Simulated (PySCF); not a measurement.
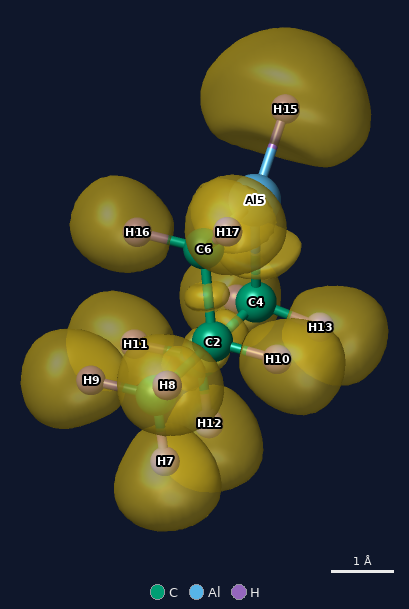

Figure 1: C5H11Al (SMILES C[C@H]1C[CH2][AlH][CH2]1). Isosurface of the electron localisation function at 0.85 (yellow), seen at an oblique angle. Only the valence region is drawn (cores and ρ < 0.01 e/Å³ removed).

Geometry: PBE0-D3(BJ)/def2-SVP.

These are results of PBE0/pcSseg-1, SCF density, gas phase, non-relativistic in PySCF, not measurements.

```xyz
17

C    -2.0425   -0.2551   -0.4227
C    -0.5304   -0.1258   -0.5423
C     0.0059    1.0823    0.2508
C     1.5371    1.1996    0.1480
Al    2.0413   -0.7023    0.1543
C     0.2264   -1.4046   -0.1212
H    -2.5582    0.6603   -0.7566
H    -2.4211   -1.0960   -1.0238
H    -2.3325   -0.4389    0.6256
H    -0.2922    0.0664   -1.6079
H    -0.2828    0.9439    1.3107
H    -0.5084    2.0015   -0.0817
H     1.8205    1.6438   -0.8266
H     1.9689    1.8627    0.9138
H     3.4494   -1.4295    0.3176
H    -0.1724   -1.7589    0.8521
H     0.0756   -2.2377   -0.8260
```

Q: What do the ELF domains correspond to?

A: The ELF exceeds this value in two regions between bonded Al–C atoms (shared pairs), four regions between bonded C–C atoms (shared pairs) and eleven regions around hydrogen nuclei.

Values along some short contacts:
C–C (1.52 Å): the ELF peaks at about 0.95 between the atoms: localised, covalent bonding. C–Al (1.97 Å): the ELF peaks at about 0.95 between the atoms (a polar covalent bond).

The PBE0/pcSseg-1 NMR shielding run behind this (17 atoms in its input) took 99 s of wall time on one thread of Intel Xeon at 2.5 GHz, with a peak memory of 0.77 GiB. The host was shared, so the time is rough.
